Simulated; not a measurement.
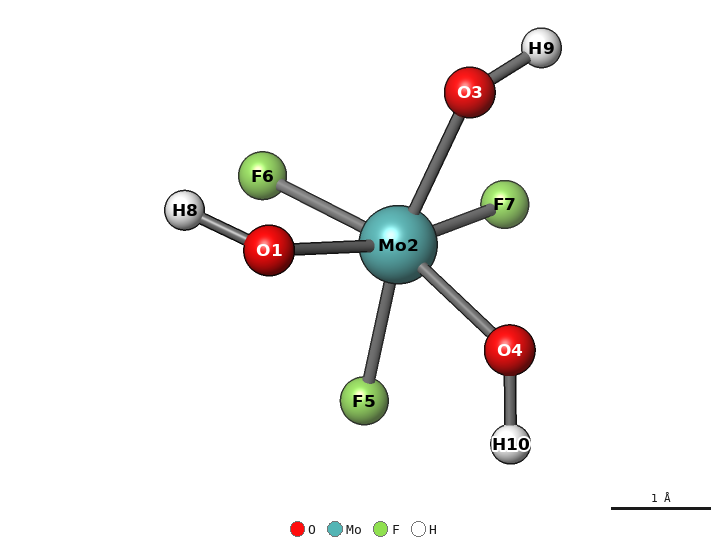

The view is orthographic, and the bar gives the scale. The species is neutral and a spin singlet. The computed structure is the end point of a PBE0-D4/def2-TZVP optimisation. No frequency run is at hand to confirm it as a minimum.

Write Cartesian coordinates in Å in the frame of the picture: x to the right, y up, z towards the viewer, origin at the mean of the atomic positions.

```xyz
10
F3H3MoO3
O   -1.35  -0.09   1.11
Mo  -0.04  -0.03  -0.19
O    0.70   1.53   0.50
O    1.10  -1.10   0.79
F   -0.38  -1.62  -1.10
F   -1.42   0.68  -1.22
F    1.05   0.38  -1.65
H   -2.21   0.32   0.98
H    1.43   1.98   0.07
H    1.11  -2.06   0.69
```

Time and hardware: the PBE0-D4/def2-TZVP relaxation behind this took 61 s of wall time on one NVIDIA H100 GPU, with 2 threads of AMD EPYC 7R13. Shared host and GPU; development build.
